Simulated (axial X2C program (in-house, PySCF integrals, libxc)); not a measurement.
## Relativistic diatomic calculation, with input and output: FrBr

FrBr. The reference is closed-shell FrBr; the roots are vertical excitation energies. The distance is the PBE0 minimum at charge 0. Computed at this level: EOM-EE-CCSD, two-component X2C with atomic mean-field Coulomb and Gaunt terms, Fr dyall-acv3z, Br dyall-acv3z (cores contracted) (axial X2C program (in-house, PySCF integrals, libxc)).

## The input
```
{"zs": [87, 35], "q": 0, "bas": ["dyall-acv3z", "dyall-acv3z"], "r0": 3.37, "eom": "ee", "thr": -2.0, "nmax": 88}
```

The line is the task of a batch: nuclear charges, charge, bases, a first guess of the distance and further settings. This report covers the levels named above. The log is that of the reference distance 3.134 Å.

Hardware: 1 thread of Arm Neoverse V1, 24 GiB of memory available, shared host.

Launched within a batch (the task file carries these settings):
```bash
python <driver script> task.json out
```

## Log
```
two-component X2C + atomic mean field  HF
basis functions 308  fitting functions 1600  grid points 5805
iter        total energy     max residual
   1     -26877.673567408     1.23e+00
   2     -26877.714487930     1.11e-02
   3     -26877.715087617     1.65e-02
   4     -26877.715150179     1.68e-03
   5     -26877.715156932     5.86e-04
   6     -26877.715157334     1.01e-04
   7     -26877.715157383     1.66e-05
   8     -26877.715157386     7.15e-06
   9     -26877.715157386     1.93e-06
converged
one-electron -37696.70580407  Coulomb 10854.45580071  exact exchange -523.64857229  xc functional 0.00000000  nuclear repulsion 514.14952369  atomic mean-field constant -25.96610544
correlated 16  virtual 360  natural virtual 88  E(MP2) -0.321845007  MP2 remainder -0.052629165
iter   CCSD correlation   residual
   1     -0.288729080   8.41e-02
   2     -0.293940251   2.23e-02
   3     -0.294221803   5.74e-03
   4     -0.294226659   2.08e-03
   5     -0.294227632   8.22e-04
   6     -0.294227826   3.74e-04
   7     -0.294227346   1.25e-04
   8     -0.294227577   3.96e-05
   9     -0.294227634   1.23e-05
  10     -0.294227552   4.26e-06
  11     -0.294227544   1.47e-06
(T) -0.007044700172988613  T1 0.0081  D1 0.0162  max T2 0.053
EOM-EE-CCSD roots
2*Omega      energy/Eh   energy/eV  one-particle weight
    0       0.17320140      4.7131      0.944
    0       0.17533273      4.7710      0.942
    0       0.18862809      5.1328      0.942
    0       0.18948361      5.1561      0.941
    0       0.22017512      5.9913      0.945  not converged
    2       0.17328080      4.7152      0.944
    2       0.17383098      4.7302      0.942
    2       0.18886952      5.1394      0.942
    2       0.21914590      5.9633      0.945  not converged
    4       0.17346005      4.7201      0.943
    4       0.21916057      5.9637      0.945
    4       0.22299515      6.0680      0.946
    6       0.22185951      6.0371      0.945
```

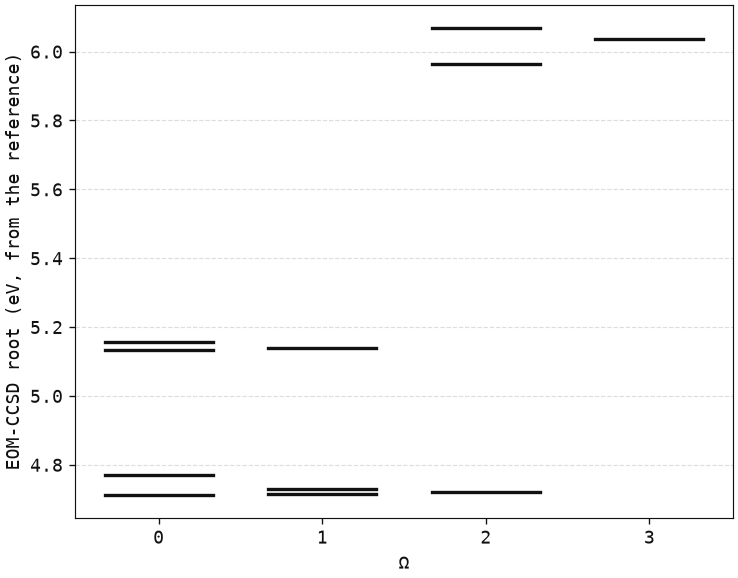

**Figure 1.** EOM-CCSD roots by Ω at 3.13 Å. The lowest has Ω = 0 and lies at 4.713 eV, with one-particle weight 0.94.

## Results in brief

- outcome: converged
- HF energy of the reference FrBr: −26877.71516 hartree
- MP2 energy of the reference FrBr: −26878.03700 hartree
- CCSD energy of the reference FrBr (with the MP2 share of the virtual spinors left out of the coupled-cluster step): −26878.06201 hartree
- CCSD(T) energy of the reference FrBr: −26878.06906 hartree
- T1 diagnostic (spinor form; for a closed shell √2 times the usual value): 0.008
- wall time: 75 s
- peak memory: 1.1 GiB

## Remarks

Limits: some roots did not converge.
